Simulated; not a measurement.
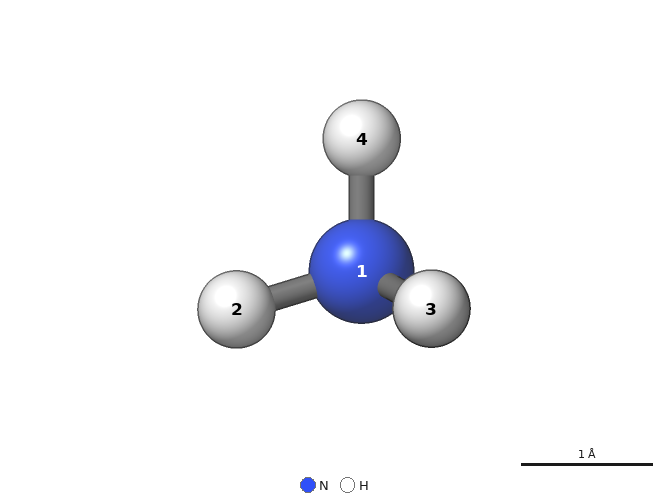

The atoms are numbered. The computed structure is the end point of a PBE0-D4/def2-TZVP optimisation.

**How are the neighbours of atom 1 arranged?**

N1 has 3 neighbours (H2 at 1.01, H3 at 1.01, H4 at 1.01 Å); the arrangement is trigonal pyramidal.

Time and hardware: the PBE0-D4/def2-TZVP relaxation behind this (4 atoms in its input) took 3.1 s of wall time on 4 threads of AMD EPYC. The host was shared with other jobs. The program was a development build.
